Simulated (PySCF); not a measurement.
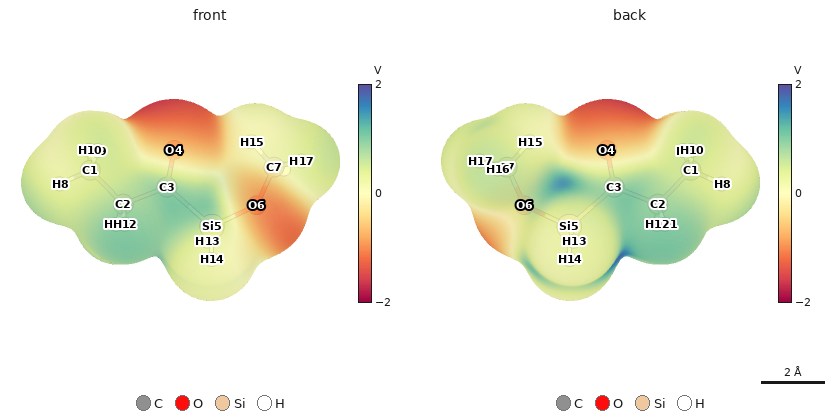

The picture shows: C₄H₁₀O₂Si (SMILES CCC(=O)[SiH2]OC). The molecular electrostatic potential painted on the density surface at 0.002 e/bohr³, seen from the front and from behind; red is negative and blue positive.

Geometry: GFN2-xTB.

Level of theory: PySCF 2.14.0, CAM-B3LYP/def2-SVPD, SCF density, gas phase.

```yaml
atoms:
  - { symbol: C, position_ang: [-2.7957, 0.8631, 0.0225] }
  - { symbol: C, position_ang: [-1.8216, -0.2880, 0.2298] }
  - { symbol: C, position_ang: [-0.3774, 0.0997, 0.0108] }
  - { symbol: O, position_ang: [-0.0505, 1.2328, -0.2751] }
  - { symbol: Si, position_ang: [0.9713, -1.2716, 0.1872] }
  - { symbol: O, position_ang: [2.4267, -0.6261, 0.4321] }
  - { symbol: C, position_ang: [3.1047, 0.4101, -0.2264] }
  - { symbol: H, position_ang: [-3.8199, 0.5372, 0.1864] }
  - { symbol: H, position_ang: [-2.5690, 1.6725, 0.7121] }
  - { symbol: H, position_ang: [-2.7070, 1.2503, -0.9899] }
  - { symbol: H, position_ang: [-2.0400, -1.1165, -0.4486] }
  - { symbol: H, position_ang: [-1.8933, -0.6836, 1.2461] }
  - { symbol: H, position_ang: [0.8849, -2.0733, -1.0391] }
  - { symbol: H, position_ang: [0.8083, -2.0304, 1.4161] }
  - { symbol: H, position_ang: [2.4467, 1.2658, -0.3795] }
  - { symbol: H, position_ang: [3.4763, 0.0658, -1.1941] }
  - { symbol: H, position_ang: [3.9485, 0.7044, 0.3987] }
```

> Which sites attract a positive test charge, and which a negative one?

A positive charge is drawn to the negative regions and a negative charge to the positive ones. The most negative region (about −1.5 V) lies over O4, the most positive (about +1.7 V) over Si5. O4 is a likely acceptor of a hydrogen bond.

> What dipole moment does the calculation give?

Its dipole moment is 1.72 D.

The TDDFT CAM-B3LYP/def2-SVPD run behind this (17 atoms in its input) took 1.9 min of wall time on one thread of Arm Neoverse N1, with a peak memory of 1.1 GiB. The host was shared, so the time is rough.
